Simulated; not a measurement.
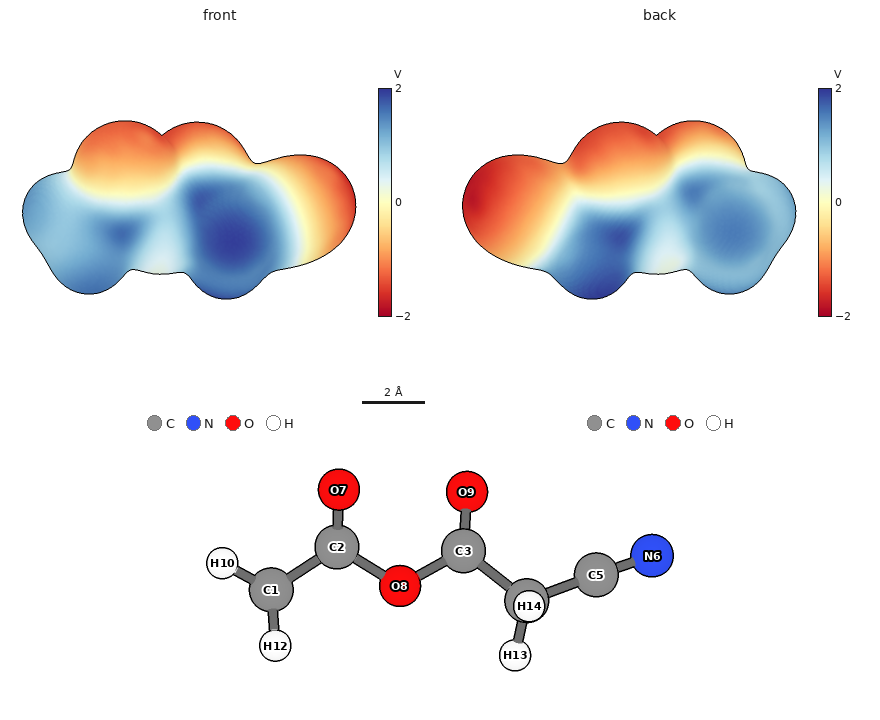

*C$_{5}$H$_{5}$NO$_{3}$ (SMILES CC(=O)OC(=O)CC#N). The molecular electrostatic potential painted on the density surface at 0.002 e/bohr³, seen from the front and from behind; the colour scale runs from red (negative) to blue (positive). The bare structure is drawn below in the same view.*

Geometry: B3LYP-D3(BJ)/def2-SVP.

The calculation used an electronic-structure code, isolated molecule in a Gaussian basis; Kohn-Sham density functional theory, functional PBE0.

```yaml
atoms:
  - { symbol: C, position_ang: [-0.5562, 1.2490, 1.9978] }
  - { symbol: C, position_ang: [0.7908, 1.0180, 1.3809] }
  - { symbol: C, position_ang: [1.5320, 0.0842, -0.7245] }
  - { symbol: C, position_ang: [1.6409, -1.3287, -1.2838] }
  - { symbol: C, position_ang: [2.3198, -1.3957, -2.5735] }
  - { symbol: N, position_ang: [2.8496, -1.4746, -3.5988] }
  - { symbol: O, position_ang: [1.8306, 1.5077, 1.6882] }
  - { symbol: O, position_ang: [0.6880, 0.0585, 0.3595] }
  - { symbol: O, position_ang: [2.0553, 1.0613, -1.1567] }
  - { symbol: H, position_ang: [-0.4513, 1.8830, 2.8858] }
  - { symbol: H, position_ang: [-1.2101, 1.7410, 1.2601] }
  - { symbol: H, position_ang: [-1.0241, 0.2883, 2.2594] }
  - { symbol: H, position_ang: [0.6309, -1.7625, -1.3597] }
  - { symbol: H, position_ang: [2.1819, -1.9413, -0.5420] }
```

**Which sites attract a positive test charge, and which a negative one?**

A positive charge is drawn to the negative regions and a negative charge to the positive ones. The most negative region (about −1.8 V) lies over N6, the most positive (about +1.9 V) over H13 and H14. N6 is a likely acceptor of a hydrogen bond.

The run behind this (14 atoms in its input) took 6.3 s of wall time on 4 threads of Arm Neoverse V1. The command was `dft run input.yaml --threads 4 --pin off --max-ram 7830MiB --events-out events.jsonl --progress --plain --runs-dir runs`. The host was shared, and the program was a development build.
